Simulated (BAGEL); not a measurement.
# HF/ANO-RCC-VDZP (DKH2, density fitting with svp-jkfit) run of [BPH5]− (SMILES [BH3-]P)

Aim: the energy change on altering one bond length of [BPH5]− at HF/ANO-RCC-VDZP (DKH2, density fitting with svp-jkfit), from 2 runs. 

The calculation is run with BAGEL 1.2.2.

5 further runs of the same task are left out: 1 that didn't finish, 4 set aside as unsound or not needed.

## (1) The molecule

[BPH5]−: 7 atoms, total charge -1, spin state singlet. SMILES: `[BH3-]P`. The shape is that of a GFN2-xTB optimisation.

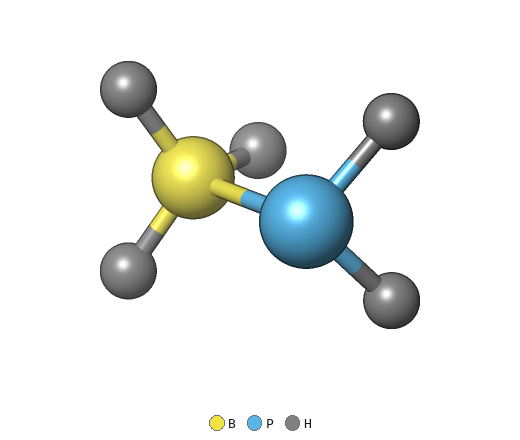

Viewed from a chosen angle; boron yellow, phosphorus blue, hydrogen grey.

## (2) Energy and forces at HF/ANO-RCC-VDZP (DKH2, density fitting with svp-jkfit)

input.json reads:

```json
{ "bagel": [

{
  "title": "molecule",
  "basis": "ano-rcc-vdzp.json",
  "df_basis": "svp-jkfit",
  "dkh": true,
  "geometry": [
    { "atom": "B", "xyz": [ -0.95642819, -0.98246861, -0.68755795 ] },
    { "atom": "P", "xyz": [  1.31804618,  0.56727689,  1.88090110 ] },
    { "atom": "H", "xyz": [ -2.99400648, -1.21741826,  0.32960603 ] },
    { "atom": "H", "xyz": [ -0.05170291, -3.02573498, -1.18550079 ] },
    { "atom": "H", "xyz": [ -1.05356011,  0.38843320, -2.51399715 ] },
    { "atom": "H", "xyz": [  0.41405789,  3.02265473,  1.83511304 ] },
    { "atom": "H", "xyz": [  3.32357472,  1.24727593,  0.34145461 ] }
  ]
},
{
  "title": "force",
  "method": [
    { "title": "hf", "charge": -1 }
  ]
}

]}
```

The basis set ANO-RCC-VDZP is read from a file made from the Basis Set Exchange's data (not shown).

The run is started by

```bash
$ BAGEL_NUM_THREADS=1 BAGEL input.json > input.out
```

Standard output:

```text
* using 1 threads per process

  ===============================================================
  ===============================================================

  *** Geometry ***

  { "atom" : "B", "xyz" : [     -0.956428,     -0.982469,     -0.687558 ] },
  { "atom" : "P", "xyz" : [      1.318046,      0.567277,      1.880901 ] },
  { "atom" : "H", "xyz" : [     -2.994006,     -1.217418,      0.329606 ] },
  { "atom" : "H", "xyz" : [     -0.051703,     -3.025735,     -1.185501 ] },
  { "atom" : "H", "xyz" : [     -1.053560,      0.388433,     -2.513997 ] },
  { "atom" : "H", "xyz" : [      0.414058,      3.022655,      1.835113 ] },
  { "atom" : "H", "xyz" : [      3.323575,      1.247276,      0.341455 ] },

  Number of auxiliary basis functions:      293

  Since a DF basis is specified, we compute 2- and 3-index integrals:
    o Being stored without compression. Storage requirement is 0.008 GB

  Number of basis functions:       57
  Number of electrons      :       25

    * METHOD: MOLECULE                             0.15

  The gradients will be computed analytically.

  *** RHF ***

  === Nuclear Repulsion ===
    51.1561541075

      * DIIS with orbital gradients will be used.

  === RHF iteration (ano-rcc-vdzp.json) ===
      0       -369.06346332          0.01995935           0.01
      1       -369.15143574          0.00759600           0.02
      2       -369.16450053          0.00165944           0.02
      3       -369.16581975          0.00029606           0.01
      4       -369.16587808          0.00008743           0.01
      5       -369.16588312          0.00001758           0.01
      6       -369.16588328          0.00000566           0.01
      7       -369.16588330          0.00000155           0.01
      8       -369.16588330          0.00000044           0.01
      9       -369.16588330          0.00000017           0.02
     10       -369.16588330          0.00000005           0.01
     11       -369.16588330          0.00000002           0.01
     12       -369.16588330          0.00000000           0.01
    * SCF iteration converged.

    * Permanent dipole moment:
           (   -0.708326,    -0.700369,    -0.540842) a.u.

  * Nuclear energy gradient

    o Atom   0
        x         -0.0009975031
        y          0.0001360680
        z         -0.0016998677
    o Atom   1
        x          0.0007740482
        y          0.0112340472
        z         -0.0116403957
    o Atom   2
        x          0.0098046778
        y          0.0017720108
        z         -0.0028670064
    o Atom   3
        x         -0.0025575660
        y          0.0094473400
        z          0.0035570962
    o Atom   4
        x          0.0022775846
        y         -0.0037834385
        z          0.0088753072
    o Atom   5
        x          0.0078486956
        y         -0.0172101703
        z         -0.0045878375
    o Atom   6
        x         -0.0171499372
        y         -0.0015958573
        z          0.0083627038
  * Gradient computed with                              3.17

    * METHOD: FORCE                                3.70

  ===============================================================
```

It took 4.2 s on 1 thread of Arm Neoverse V2, shared host; peak memory 0.085 GiB.

## (3) The distorted shape at the same level

hf.json reads:

```json
{ "bagel": [

{
  "title": "molecule",
  "basis": "ano-rcc-vdzp.json",
  "df_basis": "svp-jkfit",
  "dkh": "true",
  "geometry": [
    { "atom": "B", "xyz": [ -0.85930004, -2.35332319,  1.13881888 ] },
    { "atom": "P", "xyz": [  1.41517432, -0.80357769,  3.70727794 ] },
    { "atom": "H", "xyz": [ -2.89687834, -2.58827284,  2.15598287 ] },
    { "atom": "H", "xyz": [  0.04542524, -4.39658956,  0.64087605 ] },
    { "atom": "H", "xyz": [ -1.05356011,  0.38843320, -2.51399715 ] },
    { "atom": "H", "xyz": [  0.51118603,  1.65180016,  3.66148988 ] },
    { "atom": "H", "xyz": [  3.42070286, -0.12357864,  2.16783145 ] }
  ]
},
{
  "title": "force",
  "method": [
    {
      "title": "hf",
      "charge": -1
    }
  ]
}

]}
```

The basis set ANO-RCC-VDZP is read from a file made from the Basis Set Exchange's data (not shown).

The run is started by

```bash
$ BAGEL_NUM_THREADS=1 BAGEL hf.json > hf.out
```

Standard output:

```text
* using 1 threads per process

  ===============================================================
  ===============================================================

  *** Geometry ***

  { "atom" : "B", "xyz" : [     -0.859300,     -2.353323,      1.138819 ] },
  { "atom" : "P", "xyz" : [      1.415174,     -0.803578,      3.707278 ] },
  { "atom" : "H", "xyz" : [     -2.896878,     -2.588273,      2.155983 ] },
  { "atom" : "H", "xyz" : [      0.045425,     -4.396590,      0.640876 ] },
  { "atom" : "H", "xyz" : [     -1.053560,      0.388433,     -2.513997 ] },
  { "atom" : "H", "xyz" : [      0.511186,      1.651800,      3.661490 ] },
  { "atom" : "H", "xyz" : [      3.420703,     -0.123579,      2.167831 ] },

  Number of auxiliary basis functions:      293

  Since a DF basis is specified, we compute 2- and 3-index integrals:
    o Being stored without compression. Storage requirement is 0.008 GB

  Number of basis functions:       57
  Number of electrons      :       25

    * METHOD: MOLECULE                             0.15

  The gradients will be computed analytically.

  *** RHF ***

  === Nuclear Repulsion ===
    49.0133860938

      * DIIS with orbital gradients will be used.

  === RHF iteration (ano-rcc-vdzp.json) ===
      0       -368.99768302          0.01368940           0.02
      1       -369.06036410          0.00530115           0.02
      2       -369.06881874          0.00169644           0.01
      3       -369.07044486          0.00034073           0.02
      4       -369.07052773          0.00011732           0.02
      5       -369.07053921          0.00002750           0.02
      6       -369.07053979          0.00000783           0.01
      7       -369.07053983          0.00000200           0.02
      8       -369.07053983          0.00000049           0.01
      9       -369.07053983          0.00000018           0.01
     10       -369.07053983          0.00000006           0.01
     11       -369.07053983          0.00000002           0.02
     12       -369.07053983          0.00000001           0.02
    * SCF iteration converged.

    * Permanent dipole moment:
           (   -1.181323,     0.470422,    -2.858398) a.u.

  * Nuclear energy gradient

    o Atom   0
        x         -0.0089800866
        y          0.0037460668
        z         -0.0215104573
    o Atom   1
        x          0.0086679568
        y          0.0039993046
        z          0.0123243205
    o Atom   2
        x          0.0062545618
        y         -0.0091699704
        z          0.0160102724
    o Atom   3
        x          0.0018630648
        y         -0.0064130464
        z          0.0183408666
    o Atom   4
        x          0.0004834937
        y          0.0202138165
        z         -0.0232287815
    o Atom   5
        x          0.0071116149
        y         -0.0132475467
        z         -0.0068039613
    o Atom   6
        x         -0.0154006054
        y          0.0008713756
        z          0.0048677407
  * Gradient computed with                              3.18

    * METHOD: FORCE                                3.72

  ===============================================================
```

It took 4.2 s on 1 thread of Arm Neoverse V2, shared host; peak memory 0.084 GiB.

## (4) Outcome

At HF/ANO-RCC-VDZP (DKH2, density fitting with svp-jkfit):

| quantity | value |
| --- | --- |
| first shape: total energy | -369.16588 Eh |
| first shape: largest force on an atom | 1.001 eV/Å |
| distorted shape: total energy | -369.07054 Eh |
| distorted shape: largest force on an atom | 1.584 eV/Å |
| energy change with the B1–H5 bond stretched from 1.210 to 2.419 Å | 2.594 eV |

What this shows: With the B1–H5 bond stretched from 1.210 to 2.419 Å the energy rises by 2.59 eV (60 kcal/mol). The first shape isn't relaxed at this level, so the change isn't measured from a minimum. The largest force (first shape) is 1.00 eV/Å: the shape isn't a stationary point for this species at this level.
